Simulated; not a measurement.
A series of calculations on GaN₂H₅ClF

### Relaxation

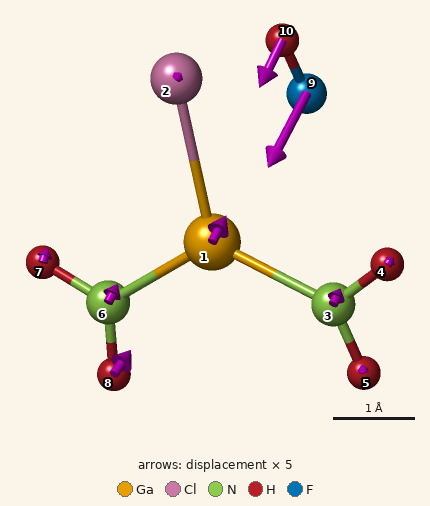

A relaxation of GaN2H5ClF. The starting structure is drawn; purple arrows show the displacements, 5 times their true length. The two geometries are superimposed by the best rigid fit.

A ball-and-stick model, seen at a tilt.

The run was meant to prepare an end point of a later path (reaction) calculation, from a guessed geometry; whether the relaxed structure still is that end point isn't judged here.

Level of theory: RHF/def2-SVP. (no spin polarisation; force threshold 0.03 eV/Å; at most 50 steps)

Describe the change and its energy.

The energy falls by 0.021 eV in 4 accepted moves (5 points after the start). The largest force component goes from 0.45 to 0.021 eV/Å. The line search rejected the trial step at point 4 of the run, counted from 0. The largest move after the best rigid fit is that of F9, 0.23 Å. Largest moves by element: F 0.23 Å, H 0.14 Å, Ga 0.09 Å, N 0.06 Å, Cl 0.02 Å. Some distances before and after: Ga1–F9 2.898 → 2.591 Å, Ga1–Cl2 2.225 → 2.202 Å. Cost: 16 s on 2 threads of Arm Neoverse V1, with other jobs on the host, peak memory 0.28 GiB.

Limits of the set-up: the start holds two separate molecules, 2.6 Å apart at their closest, whose relative position is a soft coordinate and is computed without a dispersion correction; Hartree-Fock leaves out electron correlation.

### Relaxation

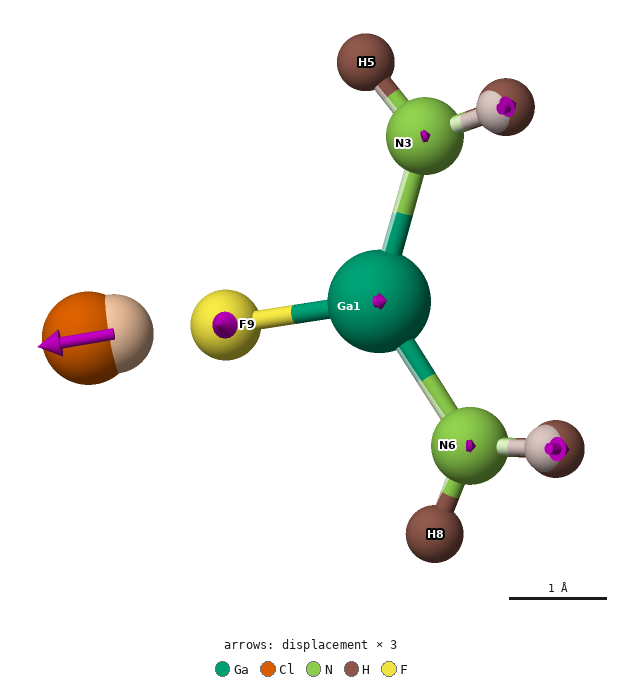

This is a relaxation of GaN2H5ClF. The starting structure is drawn faded, the final one solid; purple arrows show the displacements, 3 times their true length. The two geometries are superimposed by the best rigid fit.

A ball-and-stick model, seen face on.

The run was meant to prepare an end point of a later path (reaction) calculation, from a guessed geometry; whether the relaxed structure still is that end point isn't judged here.

Theory: RHF/def2-SVP.

Input
```yaml
crystal:
  periodic: [false, false, false]
  atoms:
    - { symbol: Ga, position_ang: [0.021121, 0.607195, -0.598092] }
    - { symbol: Cl, position_ang: [0.016419, 0.235409, 2.823211] }
    - { symbol: "N", position_ang: [1.63446, -0.053641, -1.056503] }
    - { symbol: H, position_ang: [1.781473, -0.925901, -1.521958] }
    - { symbol: H, position_ang: [2.49334, 0.333346, -0.720675] }
    - { symbol: "N", position_ang: [-1.608484, 0.002964, -1.076234] }
    - { symbol: H, position_ang: [-1.783425, -0.873454, -1.523972] }
    - { symbol: H, position_ang: [-2.457265, 0.43736, -0.77435] }
    - { symbol: F, position_ang: [0.039119, 2.095984, 0.285159] }
    - { symbol: H, position_ang: [0.019743, 1.451837, 2.303114] }
basis:
  gaussian: { orbitals: def2-SVP }
hamiltonian:
  xc: hf
relax:
  f_tol: 0.03
  max_steps: 50
```

Launched with:
```bash
dft run input.yaml --threads 2 --pin off --max-ram 3072MiB --backend cpu --events-out ev --progress --plain --runs-dir out
```

Q: Which element moves most?

A: Chlorine: up to 0.27 Å, against 0.13 Å for fluorine.

Q: What did the optimiser do to the structure, and how much energy did it gain?

A: The largest move after the best rigid fit is that of Cl2, 0.27 Å. By element the largest moves are Cl 0.27 Å, F 0.13 Å, H 0.11 Å, Ga 0.05 Å, N 0.03 Å. Near-neighbour distances that change, for instance: Ga1–Cl2 3.441 → 3.667 Å, Cl2–H10 1.323 → 1.280 Å, Ga1–F9 1.731 → 1.765 Å, Ga1–N3 1.803 → 1.799 Å. The energy falls by 5.33 kJ/mol in 8 geometry steps. The largest force component goes from 1.3 to 0.012 eV/Å. The run took 23 s on 2 threads of Arm Neoverse V1, on a shared host, peak memory 0.28 GiB.

Limits of the set-up: Hartree-Fock leaves out electron correlation.

### Path

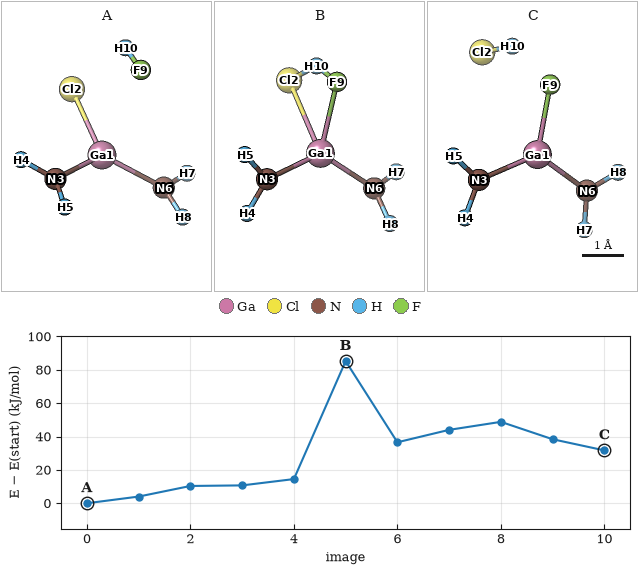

NEB run on GaN2H5ClF, made up at the start of GaN2H4Cl and HF. Images are numbered from 0 (start) to 10 (end). Frames A to C are images 0, 5, 10. Style: ball-and-stick. Shown at a tilt.

Level of theory: RHF/def2-SVP. Run with 9 movable images; climbing image; force threshold 0.05 eV/Å; iteration limit 60; starting path through a guess of the saddle point.

Read off the barrier and say what moves.

Answer. The path has more than one stage, and so few images may leave a stage unresolved. Breaking: F9–H10 (0.91 → 1.21 at the top → 1.98 Å), Ga1–Cl2 (2.20 → 2.60 at the top → 3.67 Å). Forming: Cl2–H10 (2.49 → 1.48 at the top → 1.28 Å), Ga1–F9 (2.59 → 1.91 at the top → 1.77 Å). Forward barrier 85.2 kJ/mol, backward barrier 53.5 kJ/mol, with image 5 at the top; the reaction energy is +31.7 kJ/mol. The profile has 2 maxima (images 5, 8) with a dip at image 6 (+36.6 kJ/mol), so the process runs in steps. The band converged in 20 iterations. The largest component of the band force went from 13 to 0.019 eV/Å. The climbing image converged on the top of the path. Its vibrational analysis gives one imaginary mode (1106i cm⁻¹), as a transition state must have.

Limits of the set-up: the start holds two separate molecules, 2.5 Å apart at their closest, whose relative position is a soft coordinate and is computed without a dispersion correction; Hartree-Fock leaves out electron correlation.

The run took 6.2 min on 2 threads of Arm Neoverse V1, with other jobs on the host, peak memory 0.29 GiB.
